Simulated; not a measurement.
# Er3RuC: what a guessed cell relaxes into, part 2 of 3

Aim: relax a trial structure of Er3RuC and see where it ends.

DFT PBE, scalar-relativistic, plane waves, PAW; 4f electrons in the core of a trivalent norm-conserving potential.

### Step 3. Rough relaxation on the coarse mesh

input.yaml: that of step 2 with these lines changed.

```diff
@@ -27 +27,6 @@
   eigenvalues: true
+relax:
+  adjacent_minimum: "off"
+  f_tol: 0.04
+  max_steps: 70
+  cell: { stress_tol: 0.4 }
```

Started as:

```bash
> dft run input.yaml --threads 1 --pin off --max-ram 2560MiB --backend cpu --events-out ev --progress --plain --runs-dir out
```

Output:

```text
Warning: RAYON_NUM_THREADS=1 ignored (pool sized by the plan → 1); use --threads N
Er: read from a norm-conserving record beside PAW files; such a site has no one-centre terms, and under a hybrid no exact exchange with its core (scaled_semilocal), whatever hamiltonian.pseudopotentials.frozen_core_exchange says
Engine: dft, x86_64-unknown-linux-gnu
Pseudopotentials: kind: paw
Pseudopotential: Er, nc, valence charge 11, recommended cutoff 761.918815 eV (normal), <dir>
Pseudopotential: Ru, paw, valence charge 16, recommended cutoff 420 eV (normal), Ru.paw
Pseudopotential: C, paw, valence charge 4, recommended cutoff 420 eV (normal), C.paw
Functional definition: PBE
  parameter kappa = 0.804
  parameter beta = 0.06672455060314922
  exchange = pbe_x(kappa = kappa, mu = beta*pi^2/3)
  correlation = pbe_c(beta = beta)
Crystal: 5 atoms, lattice volume = 89.815 Å³
Basis set: ecut = 770 eV, 4379 PW (Γ), exchange–correlation on 80×90×90 points (8 copies of the dense FFT grid, shifted against one another)
Bands: 32, of which v1, the nominal top of the filled ones, is band 27 counted from 1 (26 counted from 0)
Symmetry: 8 space group operations
Space group: Pmmm (ITA 47), of the structure as read, at distance tolerance 4.5e-5 Å
k-points: 27 of 64
Non-local potential: Er, projectors of the file, l = 0: 2, l = 1: 2, l = 2: 2, l = 3: 1
Non-local potential: Ru, projectors of the file, l = 0: 3, l = 1: 2, l = 2: 2, l = 3: 1
Non-local potential: C, projectors of the file, l = 0: 2, l = 1: 2, l = 2: 1
PAW form: soft (Blöchl's): semilocal exchange-correlation on the pseudo side does not see the compensation charge
PAW one-centre angular grid: Ru, 590 points (default); XC on 64 Gauss nodes
PAW one-centre angular grid: C, 110 points (default); XC on 64 Gauss nodes
Initial density: superposition of atomic densities (chi_scale 0.1, normalization cell, long waves kept (reshape's long-wave potential 0.00 eV rms))
Initial wavefunctions: pseudopotential atomic-orbital guess
Functional: x = pbe(κ = 0.804, μ = 0.2195149727645171), c = pbe(β = 0.06672455060314922)
SCF iter   1: F=—  HF=-9831.812627 eV  |F-HF|=—  |Δ(HF+E_count)|=         —  Δρ=2.73e-1  dr2=1.74e2  ethr=3.10e-3  ⟨swp⟩=5.4  Hψ=3147  notcnv=0
preconditioner: auto → Kerker (q_TF=auto, 2.499 Å⁻¹)  [metal: Δε(μ)=0.033 eV  Ē_g=5.539 eV  σ=0.100 eV  W_gap=0.18  n_scr=26 (ndim 8)  ℏωp=18.0 eV  f_vac=0.000  D(μ)=5.81/eV (n_scr^D=64)]
SCF iter   2: F=—  HF=-9821.154542 eV  |F-HF|=—  |Δ(HF+E_count)|=    1.07e1  Δρ=1.79e-1  dr2=4.79e1  ethr=3.10e-3  ⟨swp⟩=4.2  Hψ=2524  notcnv=0  defer=14
SCF iter   3: F=—  HF=-9814.836529 eV  |F-HF|=—  |Δ(HF+E_count)|=    6.32e0  Δρ=4.81e-2  dr2=3.86e0  ethr=3.10e-3  ⟨swp⟩=3.7  Hψ=2205  notcnv=0  defer=19
SCF iter   4: F=—  HF=-9814.635448 eV  |F-HF|=—  |Δ(HF+E_count)|=   2.01e-1  Δρ=4.10e-2  dr2=3.51e0  ethr=3.10e-3  ⟨swp⟩=3.1  Hψ=1582  notcnv=0  defer=18
SCF iter   5: F=—  HF=-9814.410645 eV  |F-HF|=—  |Δ(HF+E_count)|=   2.25e-1  Δρ=7.49e-3  dr2=1.17e-1  ethr=3.10e-3  ⟨swp⟩=2.2  Hψ=1091  notcnv=0  defer=18
SCF iter   6: F=—  HF=-9814.400794 eV  |F-HF|=—  |Δ(HF+E_count)|=   9.85e-3  Δρ=3.09e-3  dr2=2.44e-2  ethr=2.20e-4  ⟨swp⟩=2.1  Hψ=1185  notcnv=0  defer=12
SCF iter   7: F=—  HF=-9814.398491 eV  |F-HF|=—  |Δ(HF+E_count)|=   2.30e-3  Δρ=1.18e-3  dr2=4.13e-3  ethr=4.61e-5  ⟨swp⟩=1.6  Hψ=969  notcnv=0  defer=12
SCF iter   8: F=—  HF=-9814.398122 eV  |F-HF|=—  |Δ(HF+E_count)|=   3.69e-4  Δρ=6.68e-4  dr2=1.19e-3  ethr=7.79e-6  ⟨swp⟩=1.2  Hψ=881  notcnv=0  defer=12
SCF iter   9: F=—  HF=-9814.398031 eV  |F-HF|=—  |Δ(HF+E_count)|=   9.08e-5  Δρ=2.83e-4  dr2=1.99e-4  ethr=2.24e-6  ⟨swp⟩=1.1  Hψ=856  notcnv=0  defer=12
SCF iter  10: F=—  HF=-9814.398017 eV  |F-HF|=—  |Δ(HF+E_count)|=   1.36e-5  Δρ=6.03e-5  dr2=7.86e-6  ethr=3.76e-7  ⟨swp⟩=1.8  Hψ=928  notcnv=0  defer=12
SCF iter  11: F=—  HF=-9814.397935 eV  |F-HF|=—  |Δ(HF+E_count)|=   8.23e-5  Δρ=1.11e-5  dr2=2.29e-7  ethr=1.48e-8  ⟨swp⟩=2.0  Hψ=1074  notcnv=0  defer=12
SCF iter  12: F=-9814.397935 eV  HF=-9814.397935 eV  |F-HF|=4.58e-10  |Δ(HF+E_count)|=   2.40e-8  Δρ=1.42e-6  dr2=1.63e-9  ethr=1.89e-10  ⟨swp⟩=9.9  Hψ=4368  notcnv=0
SCF 1 converged in 12 iterations: F = -9814.397935 eV  dr2 = 1.63e-9
relax step   1: F+E_penalty+E_count = -9814.39793506 eV  Δ(F+E_penalty+E_count) = +0.000e0 eV  max|allowed force component| = 4.102e-30 eV/Å  Δτ_max = 0.0000 Å  P = +18.617 GPa  Ω = 89.815 Å³  (12 SCF iters, dr2 threshold 1.00e-7 eV, accepted)
Crystal: 5 atoms, lattice volume = 100.467 Å³
Basis set: ecut = 770 eV, 4877 PW (Γ), exchange–correlation on 80×90×90 points (8 copies of the dense FFT grid, shifted against one another)
Initial density: handed on by an earlier stage of this run
Initial wavefunctions: those handed on with the density
SCF iter   1: F=—  HF=-9815.609497 eV  |F-HF|=—  |Δ(HF+E_count)|=         —  Δρ=4.23e-2  dr2=4.58e0  ethr=3.10e-3  ⟨swp⟩=9.3  Hψ=4210  notcnv=0
preconditioner: auto → Kerker (q_TF=auto, 2.452 Å⁻¹)  [metal: Δε(μ)=0.049 eV  Ē_g=3.990 eV  σ=0.100 eV  W_gap=0.27  n_scr=26 (ndim 8)  ℏωp=17.0 eV  f_vac=0.000  D(μ)=2.55/eV (n_scr^D=18)]
SCF iter   2: F=—  HF=-9815.235972 eV  |F-HF|=—  |Δ(HF+E_count)|=   3.74e-1  Δρ=1.34e-2  dr2=5.82e-1  ethr=3.10e-3  ⟨swp⟩=2.2  Hψ=1197  notcnv=0  defer=6
preconditioner: auto → Resta (q_TF=auto, 2.452 Å⁻¹)  ε∞=19.5  [insulator: Δε(μ)=0.132 eV  Ē_g=3.946 eV  σ=0.100 eV  W_gap=0.61  n_scr=26 (ndim 8)  ℏωp=17.0 eV  f_vac=0.000  D(μ)=1.69/eV (n_scr^D=6)  ε∞_Penn≈19.5]
SCF iter   3: F=—  HF=-9815.174828 eV  |F-HF|=—  |Δ(HF+E_count)|=   6.11e-2  Δρ=3.07e-3  dr2=1.60e-2  ethr=1.10e-3  ⟨swp⟩=2.2  Hψ=1019  notcnv=0  defer=10
SCF iter   4: F=—  HF=-9815.171308 eV  |F-HF|=—  |Δ(HF+E_count)|=   3.52e-3  Δρ=1.01e-3  dr2=2.53e-3  ethr=3.03e-5  ⟨swp⟩=2.2  Hψ=1454  notcnv=0  defer=11
SCF iter   5: F=—  HF=-9815.171029 eV  |F-HF|=—  |Δ(HF+E_count)|=   2.79e-4  Δρ=4.88e-4  dr2=4.32e-4  ethr=4.78e-6  ⟨swp⟩=2.0  Hψ=1121  notcnv=0  defer=11
SCF iter   6: F=—  HF=-9815.170879 eV  |F-HF|=—  |Δ(HF+E_count)|=   1.50e-4  Δρ=1.30e-4  dr2=3.37e-5  ethr=8.15e-7  ⟨swp⟩=2.0  Hψ=984  notcnv=0  defer=11
SCF iter   7: F=—  HF=-9815.170875 eV  |F-HF|=—  |Δ(HF+E_count)|=   3.52e-6  Δρ=3.30e-5  dr2=2.19e-6  ethr=6.36e-8  ⟨swp⟩=1.9  Hψ=970  notcnv=0  defer=11
SCF iter   8: F=-9815.170875 eV  HF=-9815.170875 eV  |F-HF|=1.28e-7  |Δ(HF+E_count)|=   1.13e-7  Δρ=9.14e-6  dr2=1.50e-7  ethr=9.43e-10  ⟨swp⟩=8.5  Hψ=4149  notcnv=0
SCF 2 converged in 8 iterations: F = -9815.170875 eV  dr2 = 1.50e-7
relax step   2: F+E_penalty+E_count = -9815.17087495 eV  Δ(F+E_penalty+E_count) = -7.729e-1 eV  max|allowed force component| = 8.835e-30 eV/Å  Δτ_max = 0.0000 Å  P = +3.790 GPa  Ω = 100.467 Å³  energy of the carried Pulay correction = -5.582e-4 eV  (8 SCF iters, dr2 threshold 5.00e-7 eV, accepted)
Crystal: 5 atoms, lattice volume = 103.562 Å³
Basis set: ecut = 770 eV, 5009 PW (Γ), exchange–correlation on 80×90×90 points (8 copies of the dense FFT grid, shifted against one another)
iter 1 solved again at ethr=6.77e-4 eV; its pass at ethr=3.10e-3 eV (dr2=3.59e-1 eV) is discarded
SCF iter   1: F=—  HF=-9815.288409 eV  |F-HF|=—  |Δ(HF+E_count)|=         —  Δρ=1.19e-2  dr2=3.60e-1  ethr=6.77e-4  ⟨swp⟩=1.0  Hψ=4783  notcnv=0
preconditioner: auto → Kerker (q_TF=auto, 2.440 Å⁻¹)  [metal: Δε(μ)=0.077 eV  Ē_g=3.884 eV  σ=0.100 eV  W_gap=0.42  n_scr=26 (ndim 8)  ℏωp=16.7 eV  f_vac=0.000  D(μ)=1.60/eV (n_scr^D=6)]
SCF iter   2: F=—  HF=-9815.263125 eV  |F-HF|=—  |Δ(HF+E_count)|=   2.53e-2  Δρ=4.28e-3  dr2=5.50e-2  ethr=6.77e-4  ⟨swp⟩=1.1  Hψ=872  notcnv=0
SCF iter   3: F=—  HF=-9815.258303 eV  |F-HF|=—  |Δ(HF+E_count)|=   4.82e-3  Δρ=7.59e-4  dr2=6.81e-4  ethr=1.04e-4  ⟨swp⟩=1.9  Hψ=920  notcnv=0
SCF iter   4: F=—  HF=-9815.258202 eV  |F-HF|=—  |Δ(HF+E_count)|=   1.01e-4  Δρ=2.01e-4  dr2=1.18e-4  ethr=1.29e-6  ⟨swp⟩=2.0  Hψ=1616  notcnv=0
SCF iter   5: F=—  HF=-9815.258079 eV  |F-HF|=—  |Δ(HF+E_count)|=   1.23e-4  Δρ=6.21e-5  dr2=7.77e-6  ethr=2.23e-7  ⟨swp⟩=2.0  Hψ=998  notcnv=0
SCF iter   6: F=—  HF=-9815.258077 eV  |F-HF|=—  |Δ(HF+E_count)|=   1.77e-6  Δρ=3.03e-5  dr2=2.02e-6  ethr=1.47e-8  ⟨swp⟩=2.0  Hψ=1175  notcnv=0
SCF iter   7: F=-9815.258077 eV  HF=-9815.258077 eV  |F-HF|=1.43e-8  |Δ(HF+E_count)|=   1.28e-7  Δρ=4.19e-6  dr2=3.13e-8  ethr=9.43e-10  ⟨swp⟩=5.4  Hψ=3938  notcnv=0
SCF 3 converged in 7 iterations: F = -9815.258077 eV  dr2 = 3.13e-8
relax step   3: F+E_penalty+E_count = -9815.25807703 eV  Δ(F+E_penalty+E_count) = -8.720e-2 eV  max|allowed force component| = 3.660e-29 eV/Å  Δτ_max = 0.0000 Å  P = +0.613 GPa  Ω = 103.562 Å³  energy of the carried Pulay correction = -7.118e-4 eV  (7 SCF iters, dr2 threshold 5.00e-7 eV, accepted)
Crystal: 5 atoms, lattice volume = 104.271 Å³
Basis set: ecut = 770 eV, 5021 PW (Γ), exchange–correlation on 80×90×90 points (8 copies of the dense FFT grid, shifted against one another)
iter 1 solved again at ethr=2.99e-5 eV; its pass at ethr=3.10e-3 eV (dr2=1.58e-2 eV) is discarded
SCF iter   1: F=—  HF=-9815.272648 eV  |F-HF|=—  |Δ(HF+E_count)|=         —  Δρ=2.80e-3  dr2=1.83e-2  ethr=2.99e-5  ⟨swp⟩=2.0  Hψ=4622  notcnv=0
preconditioner: auto → Kerker (q_TF=auto, 2.437 Å⁻¹)  [metal: Δε(μ)=0.019 eV  Ē_g=3.867 eV  σ=0.100 eV  W_gap=0.11  n_scr=26 (ndim 8)  ℏωp=16.7 eV  f_vac=0.000  D(μ)=2.68/eV (n_scr^D=18)]
SCF iter   2: F=—  HF=-9815.271482 eV  |F-HF|=—  |Δ(HF+E_count)|=   1.17e-3  Δρ=1.10e-3  dr2=2.87e-3  ethr=2.99e-5  ⟨swp⟩=1.1  Hψ=870  notcnv=0
SCF iter   3: F=—  HF=-9815.271204 eV  |F-HF|=—  |Δ(HF+E_count)|=   2.78e-4  Δρ=2.12e-4  dr2=7.60e-5  ethr=5.41e-6  ⟨swp⟩=1.3  Hψ=878  notcnv=0
SCF iter   4: F=—  HF=-9815.271080 eV  |F-HF|=—  |Δ(HF+E_count)|=   1.24e-4  Δρ=7.31e-5  dr2=9.79e-6  ethr=1.43e-7  ⟨swp⟩=2.0  Hψ=1476  notcnv=0
SCF iter   5: F=—  HF=-9815.271078 eV  |F-HF|=—  |Δ(HF+E_count)|=   1.94e-6  Δρ=1.47e-5  dr2=6.10e-7  ethr=1.85e-8  ⟨swp⟩=2.0  Hψ=1226  notcnv=0
SCF iter   6: F=-9815.271078 eV  HF=-9815.271078 eV  |F-HF|=1.26e-8  |Δ(HF+E_count)|=   1.73e-7  Δρ=5.28e-6  dr2=2.31e-8  ethr=9.43e-10  ⟨swp⟩=6.9  Hψ=3819  notcnv=0
SCF 4 converged in 6 iterations: F = -9815.271078 eV  dr2 = 2.31e-8
relax step   4: F+E_penalty+E_count = -9815.27107796 eV  Δ(F+E_penalty+E_count) = -1.300e-2 eV  max|allowed force component| = 1.893e-30 eV/Å  Δτ_max = 0.0000 Å  P = -0.032 GPa  Ω = 104.271 Å³  energy of the carried Pulay correction = -7.478e-4 eV  (6 SCF iters, dr2 threshold 5.00e-7 eV, accepted)
Crystal: 5 atoms, lattice volume = 104.198 Å³
Basis set: ecut = 770 eV, 5025 PW (Γ), exchange–correlation on 80×90×90 points (8 copies of the dense FFT grid, shifted against one another)
iter 1 solved again at ethr=1.41e-6 eV; its pass at ethr=3.10e-3 eV (dr2=7.46e-4 eV) is discarded
SCF iter   1: F=—  HF=-9815.273824 eV  |F-HF|=—  |Δ(HF+E_count)|=         —  Δρ=7.41e-4  dr2=6.03e-4  ethr=1.41e-6  ⟨swp⟩=2.5  Hψ=5053  notcnv=0
preconditioner: auto → Resta (q_TF=auto, 2.438 Å⁻¹)  ε∞=19.6  [insulator: Δε(μ)=0.106 eV  Ē_g=3.865 eV  σ=0.100 eV  W_gap=0.52  n_scr=26 (ndim 8)  ℏωp=16.7 eV  f_vac=0.000  D(μ)=2.83/eV (n_scr^D=18)  ε∞_Penn≈19.6]
SCF iter   2: F=—  HF=-9815.273781 eV  |F-HF|=—  |Δ(HF+E_count)|=   4.32e-5  Δρ=3.98e-4  dr2=1.55e-4  ethr=1.14e-6  ⟨swp⟩=1.0  Hψ=865  notcnv=0
SCF iter   3: F=—  HF=-9815.273660 eV  |F-HF|=—  |Δ(HF+E_count)|=   1.21e-4  Δρ=6.39e-5  dr2=7.22e-6  ethr=2.93e-7  ⟨swp⟩=1.7  Hψ=945  notcnv=0
SCF iter   4: F=—  HF=-9815.273658 eV  |F-HF|=—  |Δ(HF+E_count)|=   1.20e-6  Δρ=1.79e-5  dr2=6.79e-7  ethr=1.36e-8  ⟨swp⟩=2.3  Hψ=1411  notcnv=0
iter 5 did not close the SCF: its close was put off for the readings that it lacked (scf_convergence_deferred on its scf_iter line)
SCF iter   5: F=-9815.273658 eV  HF=-9815.273658 eV  |F-HF|=2.40e-8  |Δ(HF+E_count)|=   1.29e-7  Δρ=4.83e-6  dr2=3.28e-8  ethr=1.28e-9  ⟨swp⟩=2.1  Hψ=1258  notcnv=0
SCF iter   6: F=-9815.273658 eV  HF=-9815.273658 eV  |F-HF|=1.44e-10  |Δ(HF+E_count)|=   3.41e-9  Δρ=1.06e-6  dr2=9.25e-10  ethr=6.19e-11  ⟨swp⟩=3.3  Hψ=3102  notcnv=0
SCF 5 converged in 6 iterations: F = -9815.273658 eV  dr2 = 9.25e-10
relax step   5: F+E_penalty+E_count = -9815.27365830 eV  Δ(F+E_penalty+E_count) = -2.580e-3 eV  max|allowed force component| = 3.787e-29 eV/Å  Δτ_max = 0.0000 Å  P = +0.024 GPa  Ω = 104.198 Å³  energy of the carried Pulay correction = -7.457e-4 eV  (6 SCF iters, dr2 threshold 5.00e-7 eV, accepted)
Basis set: ecut = 770 eV, 5025 PW (Γ), exchange–correlation on 90×90×90 points (8 copies of the dense FFT grid, shifted against one another)
Initial wavefunctions: pseudopotential atomic-orbital guess (no wavefunctions were taken with the density)
iter 1 solved again at ethr=7.08e-7 eV; its pass at ethr=3.10e-3 eV (dr2=3.75e-4 eV) is discarded
SCF iter   1: F=—  HF=-9815.279356 eV  |F-HF|=—  |Δ(HF+E_count)|=         —  Δρ=3.25e-4  dr2=5.83e-6  ethr=7.08e-7  ⟨swp⟩=3.3  Hψ=5666  notcnv=0
preconditioner: auto → Resta (q_TF=auto, 2.438 Å⁻¹)  ε∞=19.6  [insulator: Δε(μ)=0.110 eV  Ē_g=3.865 eV  σ=0.100 eV  W_gap=0.55  n_scr=26 (ndim 8)  ℏωp=16.7 eV  f_vac=0.000  D(μ)=2.81/eV (n_scr^D=18)  ε∞_Penn≈19.6]
SCF iter   2: F=—  HF=-9815.279447 eV  |F-HF|=—  |Δ(HF+E_count)|=   9.03e-5  Δρ=1.69e-4  dr2=1.61e-6  ethr=1.10e-8  ⟨swp⟩=2.2  Hψ=1518  notcnv=0
SCF iter   3: F=—  HF=-9815.279413 eV  |F-HF|=—  |Δ(HF+E_count)|=   3.38e-5  Δρ=4.30e-6  dr2=1.11e-8  ethr=3.03e-9  ⟨swp⟩=2.1  Hψ=1455  notcnv=0
iter 4 did not close the SCF: its close was put off for the readings that it lacked (scf_convergence_deferred on its scf_iter line)
SCF iter   4: F=-9815.279413 eV  HF=-9815.279413 eV  |F-HF|=9.39e-10  |Δ(HF+E_count)|=   1.83e-9  Δρ=1.34e-6  dr2=9.96e-10  ethr=2.09e-11  ⟨swp⟩=2.0  Hψ=1172  notcnv=0
iter 5 did not close the SCF: its close was put off for the readings that it lacked (scf_convergence_deferred on its scf_iter line)
SCF iter   5: F=-9815.279413 eV  HF=-9815.279413 eV  |F-HF|=1.47e-10  |Δ(HF+E_count)|=   1.15e-9  Δρ=3.25e-7  dr2=1.92e-10  ethr=1.88e-12  ⟨swp⟩=2.2  Hψ=1497  notcnv=0
SCF iter   6: F=-9815.279413 eV  HF=-9815.279413 eV  |F-HF|=7.28e-12  |Δ(HF+E_count)|=  1.27e-11  Δρ=7.89e-8  dr2=1.25e-11  ethr=1.00e-12  ⟨swp⟩=2.8  Hψ=2640  notcnv=0
SCF 6 converged in 6 iterations: F = -9815.279413 eV  dr2 = 1.25e-11
relax step   6: F+E_penalty+E_count = -9815.27941303 eV  Δ(F+E_penalty+E_count) = -5.755e-3 eV  max|allowed force component| = 4.039e-29 eV/Å  Δτ_max = 0.0000 Å  P = +0.149 GPa  Ω = 104.198 Å³  stress off target by 3.12e-1 GPa  SCF on the basis re-selected at this cell (its energy is not comparable with the rows above)  (6 SCF iters)
basis re-selected at this cell: Δ(F+E_penalty+E_count) = -5.755e-3 eV, ΔP = +0.125 GPa vs the last step (what re-selecting the basis moved, of the pressure what is left beyond the Pulay correction that the steps carried, after the strain that the cell walked since its last selection, with what the two solves' SCF thresholds leave and, on support functions, any second-order correction that the steps lacked; it is no measure of the basis error at this ecutwfc). The dense FFT grid was sized anew with the basis: this SCF ran on 45×45×45 points, the steps before it on 40×45×45, so part of this shift can come from that change (see relax.cell in the input reference). This SCF's stress stands 3.12e-1 GPa from its target on what of the cell is left free (relax.cell.stress_tol is 4.00e-1 GPa) and its largest allowed force component is 4.04e-29 eV/Å (relax.f_tol is 4.00e-2 eV/Å): within both
SCF converged after 6 iterations
Free energy (F): -9815.279413 eV
Harris-Foulkes:  -9815.279413 eV  (|F-HF|=7.28e-12)
Internal energy: -9815.265364 eV  (E = F + TS)
E sigma→0 (E₀):  -9815.272389 eV
Entropy (-TS):   -0.014049 eV (-2.810 meV/atom)
Fermi energy:    12.132328 eV
--- Per-component energies (eV) ---
  E_band       = -524.098734
  E_kinetic    = 1519.173495
  E_local      = -3569.897836  (includes V_loc(G=0)·N_el)
  E_nonlocal   = 355.326765
  E_hartree    = 1161.927237
  E_xc         = -1180.388237
  E_vxc        = -922.734786  (∫ρ·V_xc dr)
  E_paw        = -3560.699528  (= ΣΔE_a)
  E_vpaw       = -229.821035  (= ΣTr[D̂ρ^β])
  E_aug_tail   = 0.000048  (compensation charges beyond the density's cutoff)
  E_ewald      = -4540.707307
  E_smearing   = -0.014049  (= −TS)
  E_closure    = -0.000000  (closes the sum)
  Σ components = -9815.279413   (vs F -9815.279413, Δ=0.00e0)
--- Forces (eV/Å), atoms counted from 1 ---
  atom   1  Er    -0.00000000     0.00000000     0.00000000
  atom   2  Er    -0.00000000     0.00000000     0.00000000
  atom   3  Er     0.00000000     0.00000000     0.00000000
  atom   4  Ru     0.00000000     0.00000000     0.00000000
  atom   5  C      0.00000000     0.00000000     0.00000000
  max |Σ_I F_I| component: 5.05e-29 eV/Å
--- Stress (GPa, compression-positive) ---
        0.312269       0.000000       0.000000
        0.000000       0.117196       0.000000
        0.000000       0.000000       0.016966
  P = ⅓ Tr σ = 0.1488 GPa (1.488 kbar)
--- Band table (eV; the first three rows and the last of 27) ---
  k-point 0: bands = ["-59.1384", "-37.8844", "-37.7974", "-37.7897", "-29.1448", "-29.1441", "-29.1427", "-12.1249", "-12.1243", "-12.1241", "-11.7277", "-11.7232", "-11.7209", "-11.4223", "-11.4214", "-11.4200", "1.7598", "7.7244", "9.9198", "9.9238", "10.6174", "10.6210", "10.6228", "12.1670", "12.1789", "12.2028", "13.2799", "13.2857", "13.2973", "14.3731", "14.3968", "16.4721"]
  k-point 1: bands = ["-59.1384", "-37.8727", "-37.8086", "-37.7903", "-29.1449", "-29.1441", "-29.1427", "-12.0713", "-12.0709", "-12.0434", "-11.7491", "-11.7458", "-11.7287", "-11.5443", "-11.4586", "-11.4585", "2.1800", "8.1989", "9.9990", "10.2932", "10.7623", "10.7710", "10.8251", "10.9059", "12.0406", "12.0565", "12.9779", "13.2767", "13.2831", "13.3266", "14.5986", "15.2631"]
  k-point 2: bands = ["-59.1384", "-37.8521", "-37.8290", "-37.7904", "-29.1449", "-29.1440", "-29.1426", "-11.9970", "-11.9966", "-11.8669", "-11.7910", "-11.7894", "-11.7616", "-11.7364", "-11.4973", "-11.4954", "2.6890", "8.5724", "10.0511", "10.2152", "10.7307", "10.9003", "10.9163", "11.1046", "12.0199", "12.1949", "12.2013", "12.5934", "12.7471", "12.7643", "14.7229", "15.2366"]
  k-point 26: bands = ["-59.1384", "-37.8286", "-37.8248", "-37.8171", "-29.1454", "-29.1447", "-29.1433", "-12.4739", "-12.0783", "-12.0775", "-12.0757", "-11.5092", "-11.5047", "-11.5025", "-11.3588", "-11.3481", "4.6696", "8.0948", "8.0956", "8.0971", "9.7758", "11.0840", "11.0875", "11.0892", "11.7424", "11.7556", "13.4385", "13.4390", "13.4399", "14.6496", "14.6725", "14.6838"]
--- Relaxed structure (5 steps of the walk, 5 accepted, 1 SCFs on fresh bases) ---
  F+E_penalty+E_count = -9815.27941303 eV   max|allowed force component| = 4.039e-29 eV/Å   (the final SCF, on the basis selected at the relaxed cell)
  cell:  # Å, volume = 104.1979 Å³
    - [4.69647398953945, 0.0, 0.0]
    - [0.0, 4.707498955924332, 0.0]
    - [0.0, 0.0, 4.71299268536266]
  atoms:
    - { symbol: Er, position: [-6.981972886431192e-38, 0.49999999999999994, 0.49999999999999994] }
    - { symbol: Er, position: [0.49999999999999994, 0.49999999999999994, 0.0] }
    - { symbol: Er, position: [0.49999999999999994, 0.0, 0.49999999999999994] }
    - { symbol: Ru, position: [-6.981972886431192e-38, 0.0, 0.0] }
    - { symbol: C, position: [0.49999999999999994, 0.49999999999999994, 0.49999999999999994] }
```

Run time: 36 s. Hardware: 1 thread of Intel Xeon 6975P-C (Granite Rapids), shared host; peak memory 0.55 GiB.

Relaxation path:

| step | E - E(step 1) (eV/cell) | largest force component (eV/Å) | pressure (GPa) | volume (Å³) |
| --- | --- | --- | --- | --- |
| 1 | 0.0000 | 0.0000 | 18.62 | 89.81 |
| 2 | -0.7729 | 0.0000 | 3.79 | 100.47 |
| 3 | -0.8601 | 0.0000 | 0.61 | 103.56 |
| 4 | -0.8731 | 0.0000 | -0.03 | 104.27 |
| 5 | -0.8757 | 0.0000 | 0.02 | 104.20 |
| 6 | -0.8815 | 0.0000 | 0.15 | 104.20 |

Step 1 is the start. Step 6 repeats the geometry before it on a plane-wave basis chosen anew for that cell, so its energy need not be comparable with the rows above.

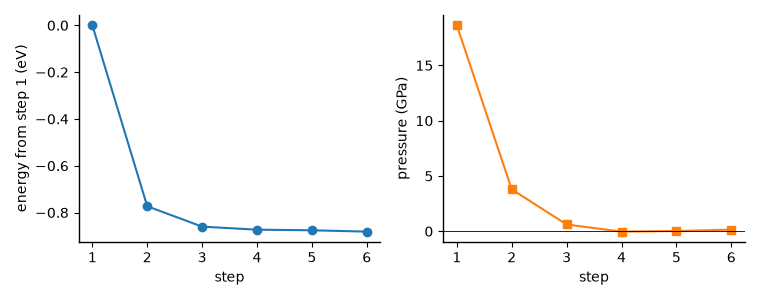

Energy and pressure along the relaxation.

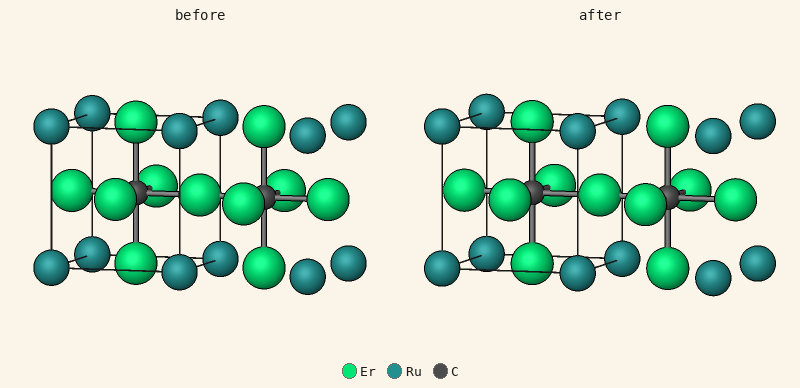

Before and after, at one scale.

|  | before | after | change |
| --- | --- | --- | --- |
| a (Å) | 4.310 | 4.696 | +9.0 % |
| b (Å) | 4.449 | 4.707 | +5.8 % |
| c (Å) | 4.684 | 4.713 | +0.6 % |
| volume (Å³/atom) | 17.96 | 20.84 | +16.0 % |
| shortest distance (Å) | 2.155 | 2.348 | +9.0 % |
| space group (0.01 Å) | Pmmm | P4/mmm | changed |

Forces and stress were held to the start's 8 operations: a distortion of lower symmetry was not tested.

(Part 2 of 3 ends here.)
